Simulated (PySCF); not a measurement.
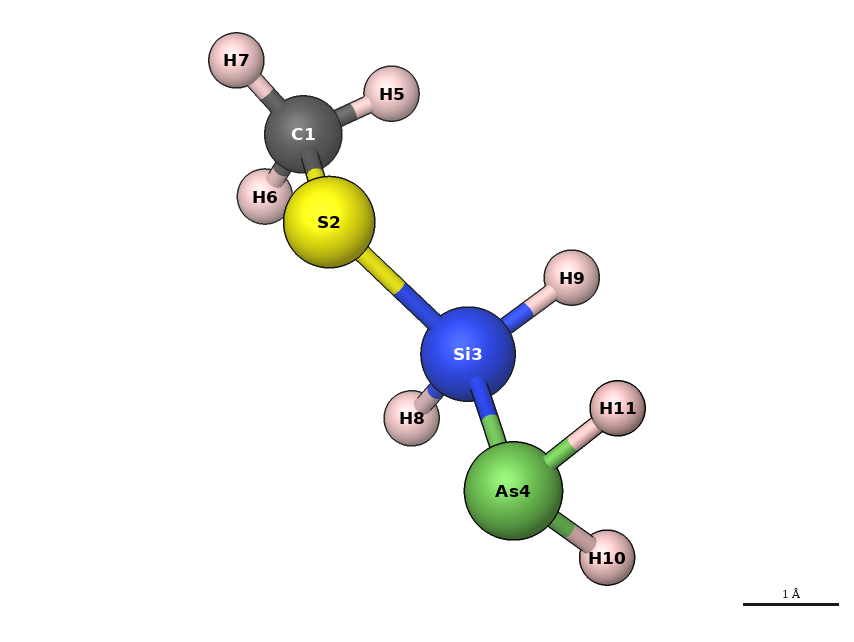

The view is orthographic, and the bar gives the scale. The geometry was computed by an optimisation with GFN2-xTB. No frequency run is at hand to confirm it as a minimum.

Reconstruct the coordinates (Å) as seen: x to the right, y up, z towards the viewer, origin at the mean of the atomic positions.

```xyz
11
CH7AsSSi
C   -1.33   1.68  -0.81
S   -1.06   0.74   0.72
Si   0.42  -0.66   0.04
As   0.90  -2.11   1.78
H   -0.39   2.11  -1.15
H   -1.74   1.02  -1.57
H   -2.04   2.46  -0.58
H   -0.18  -1.34  -1.12
H    1.52   0.15  -0.50
H    1.90  -2.82   0.90
H    2.01  -1.23   2.28
```

The TDDFT PBE0/def2-SVPD run behind this (11 atoms in its input) needed 37 s of wall time on one thread of Intel Xeon at 2.7 GHz, with a peak memory of 0.66 GiB. The host was shared with other jobs, which can slow a run.
